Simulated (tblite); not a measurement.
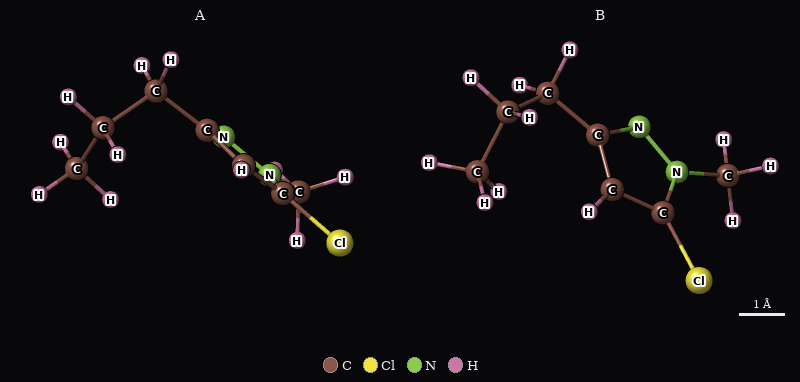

Two geometries of C₇H₁₁ClN₂, drawn at one scale. One is the start of a relaxation, the other its converged end. Style: ball-and-stick. Shown at a tilt.

All numbers below come from GFN2-xTB geometry optimisation, gas phase in tblite 0.8.0. 

> Which geometry has the lower energy?

Structure A is the relaxed one. The energy falls by 15.6 kcal/mol in 216 geometry steps. An H atom moves most after the best rigid fit: 1.74 Å. Largest moves by element: H 1.74 Å, Cl 1.27 Å, C 1.10 Å, N 0.43 Å. Among the contacts that change: C–C 1.479 → 1.533 Å, C–Cl 1.754 → 1.708 Å, C–N 1.470 → 1.434 Å, C–H 1.123 → 1.087 Å. Bond angles that change, for instance: Cl–C–N 129.0° → 121.2°, C–C–H 115.4° → 109.2°, C–C–C 109.8° → 104.1°. Among other motions, torsion angles change about C–C by about 65°, C–C by about 55°. Cost: 2 s on 1 thread of Arm Neoverse V1 (shared host).
